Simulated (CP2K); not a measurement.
**Si3H7 (SMILES [SiH3][SiH][SiH3]): PM6**

Aim: the vertical doublet–quartet gap of Si3H7 at PM6, from 2 runs. 

The calculation is run with CP2K 2026.2.

5 further runs of the same task are left out: 5 set aside as unsound or not needed. Runs told in other sessions of the task aren't counted.

## Step 1: Starting point

The species is Si3H7 (10 atoms), meant as a doublet with charge 0. SMILES: `[SiH3][SiH][SiH3]`. The shape is that of a PBE0-D4/def2-TZVP optimisation.

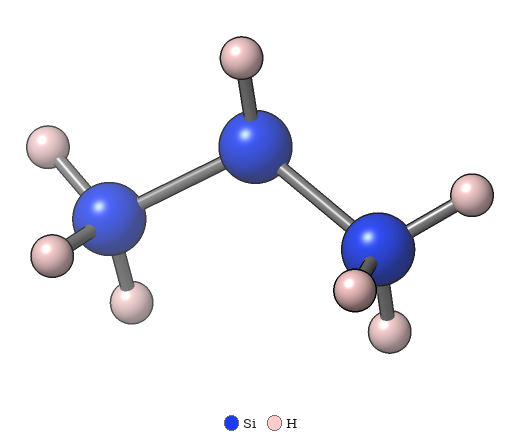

The structure, seen from a chosen angle (silicon blue, hydrogen pink).

## Step 2: The energy at PM6

molecule.inp reads:

```
&GLOBAL
   PROJECT molecule
   RUN_TYPE ENERGY
   PRINT_LEVEL MEDIUM
&END GLOBAL

&FORCE_EVAL
   METHOD QUICKSTEP
   &DFT
      MULTIPLICITY 2
      LSD T
      # Quickstep
      &QS
         METHOD PM6
         EPS_DEFAULT 1.0E-10
         &SE
            &COULOMB
               CUTOFF [angstrom] 50
               RC_RANGE [angstrom] 0
            &END COULOMB
            &EXCHANGE
               CUTOFF [angstrom] 50
               RC_RANGE [angstrom] 0
            &END EXCHANGE
         &END SE
      &END QS
      # isolated system
      &POISSON
         PERIODIC NONE
         POISSON_SOLVER ANALYTIC
      &END POISSON
      # self-consistent field
      &SCF
         SCF_GUESS ATOMIC
         EPS_SCF 1.0E-06
         MAX_SCF 80
         ADDED_MOS 8
         &DIAGONALIZATION
            ALGORITHM STANDARD
         &END DIAGONALIZATION
         &MIXING
            METHOD DIRECT_P_MIXING
            ALPHA 0.4
         &END MIXING
      &END SCF
      &PRINT
         &MOMENTS
            PERIODIC F
            REFERENCE COM
            MAX_MOMENT 1
         &END MOMENTS
         &MO ON
            ENERGIES T
            OCCUPATION_NUMBERS T
            NDIGITS 6
            &EACH
               QS_SCF 0
            &END EACH
            ADD_LAST NUMERIC
         &END MO
         &HIRSHFELD OFF
         &END HIRSHFELD
      &END PRINT
   &END DFT
   &SUBSYS
      # vacuum box
      &CELL
         ABC 14.6 14 15.1
         PERIODIC NONE
      &END CELL
      &COORD
         Si    -1.326900     0.854900    -1.209200
         Si     0.719400    -0.131600    -0.719600
         Si     1.000400    -1.003300     1.416100
         H     -2.411900    -0.065200    -0.777100
         H     -1.443700     1.089800    -2.673000
         H     -1.505500     2.157900    -0.508900
         H      1.885800     0.672200    -1.184600
         H     -0.178100    -1.849500     1.741300
         H      1.115000     0.064100     2.449300
         H      2.228500    -1.840300     1.468800
      &END COORD
      &TOPOLOGY
         &CENTER_COORDINATES
         &END CENTER_COORDINATES
      &END TOPOLOGY
   &END SUBSYS
&END FORCE_EVAL
```

Run with:

```console
OMP_NUM_THREADS=1 cp2k.psmp molecule.inp > molecule.out
```

The log of the run:

```text
CP2K| version string:                                       CP2K version 2026.2
[...]
 GLOBAL| Method name                                                        CP2K
[...]
 GLOBAL| Run type                                                         ENERGY
[...]
                             - Atoms:                                         10
[...]
                             - Spherical basis functions:                     34
[...]
 Number of electrons:                                                         10
[...]
     1 P_Mix/Diag. 0.40E+00    0.0     0.41177703        -7.3203920503 -7.32E+00
[...]
    20 DIIS/Diag.  0.17E-06    0.0     0.00000029       -11.4536054323 -4.53E-12
  *** SCF run converged in    20 steps ***
  Core-core repulsion energy [eV]:                            641.17642699107148
  Core Hamiltonian energy [eV]:                              -427.47367583784006
  Two-electron integral energy [eV]:                        -1050.74241022756200
  Electronic energy [eV]:                                    -952.84488095162101
  Total energy [eV]:                                         -311.66845396054953
  Atomic reference energy [eV]:                               313.92970781883497
  Heat of formation [kcal/mol]:                                52.14575689055628
[...]
 SE_DIPOLE| Moment [Debye]          0.14429061      -0.18493839      -0.25837376
 SE_DIPOLE| Derivative [a.u.]       0.00000000       0.00000000       0.00000000
 ENERGY| Total FORCE_EVAL ( QS ) energy [hartree]            -11.453605432325570
[...]
```

Run time: 0.3 s. Hardware: 1 thread of Arm Neoverse V1, shared host; peak memory 0.14 GiB.

## Step 3: The quartet

run.inp reads:

```
&GLOBAL
  PROJECT_NAME run
  RUN_TYPE ENERGY
  PRINT_LEVEL MEDIUM
&END

&FORCE_EVAL
  METHOD QUICKSTEP
  &DFT
    MULTIPLICITY 4
    SPIN_POLARIZED T
    &QS
      METHOD PM6
      EPS_DEFAULT 1.0E-10
      &SE
        &COULOMB
          CUTOFF [angstrom] 50
          RC_RANGE [angstrom] 0
        &END
        &EXCHANGE
          CUTOFF [angstrom] 50
          RC_RANGE [angstrom] 0
        &END
      &END
    &END
    &POISSON
      PERIODIC NONE
      POISSON_SOLVER ANALYTIC
    &END
    &SCF
      SCF_GUESS ATOMIC
      EPS_SCF 1.0E-06
      MAX_SCF 80
      ADDED_MOS 8
      &DIAGONALIZATION
        ALGORITHM STANDARD
      &END
      &MIXING
        METHOD DIRECT_P_MIXING
        ALPHA 0.4
      &END
    &END
    &PRINT
      &MOMENTS
        PERIODIC F
        REFERENCE COM
        MAX_MOMENT 1
      &END
      &MO ON
        ENERGIES T
        OCCUPATION_NUMBERS T
        NDIGITS 6
        &EACH
          QS_SCF 0
        &END
        ADD_LAST NUMERIC
      &END
      &HIRSHFELD OFF
      &END
    &END
  &END
  &SUBSYS
    &CELL
      ABC 14.6 14 15.1
      PERIODIC NONE
    &END
    &COORD
      Si    -1.326900     0.854900    -1.209200
      Si     0.719400    -0.131600    -0.719600
      Si     1.000400    -1.003300     1.416100
      H     -2.411900    -0.065200    -0.777100
      H     -1.443700     1.089800    -2.673000
      H     -1.505500     2.157900    -0.508900
      H      1.885800     0.672200    -1.184600
      H     -0.178100    -1.849500     1.741300
      H      1.115000     0.064100     2.449300
      H      2.228500    -1.840300     1.468800
    &END
    &TOPOLOGY
      &CENTER_COORDINATES
      &END
    &END
  &END
&END
```

Run with:

```console
OMP_NUM_THREADS=1 cp2k.psmp -i run.inp -o run.out
```

The log of the run:

```text
CP2K| version string:                                       CP2K version 2026.2
[...]
 GLOBAL| Method name                                                        CP2K
[...]
 GLOBAL| Run type                                                         ENERGY
[...]
                             - Atoms:                                         10
[...]
                             - Spherical basis functions:                     34
[...]
 Number of electrons:                                                         11
[...]
     1 P_Mix/Diag. 0.40E+00    0.0     0.43643570        -7.3203920503 -7.32E+00
[...]
    30 DIIS/Diag.  0.26E-06    0.0     0.00000081       -11.3476464950 -8.99E-12
  *** SCF run converged in    30 steps ***
  Core-core repulsion energy [eV]:                            641.17642699107148
  Core Hamiltonian energy [eV]:                              -426.13080071650262
  Two-electron integral energy [eV]:                        -1047.66158183466678
  Electronic energy [eV]:                                    -949.96159163383606
  Total energy [eV]:                                         -308.78516464276453
  Atomic reference energy [eV]:                               313.92970781883497
  Heat of formation [kcal/mol]:                               118.63599338454983
[...]
 SE_DIPOLE| Moment [Debye]          0.15289166      -0.08318203      -0.19480388
 SE_DIPOLE| Derivative [a.u.]       0.00000000       0.00000000       0.00000000
 ENERGY| Total FORCE_EVAL ( QS ) energy [hartree]            -11.347646494956411
[...]
```

Wall time 0.34 s (1 thread of Arm Neoverse V1, shared host); peak memory 0.14 GiB.

## Step 4: Results

Level: PM6.

| quantity | value |
| --- | --- |
| doublet: total energy | -11.45361 Eh |
| doublet: dipole moment | 0.35 D |
| doublet: HOMO energy (highest over α and β) | -7.38 eV |
| doublet: LUMO energy (lowest over α and β) | -2.21 eV |
| doublet: heat of formation | 52.1 kcal/mol |
| quartet: total energy | -11.34765 Eh |
| quartet: dipole moment | 0.26 D |
| quartet: HOMO energy (highest over α and β) | -5.90 eV |
| quartet: LUMO energy (lowest over α and β) | -3.95 eV |
| quartet: heat of formation | 118.6 kcal/mol |
| vertical energy of the quartet above the doublet | 2.883 eV |

At this shape the quartet lies 2.88 eV (66 kcal/mol) above the doublet.
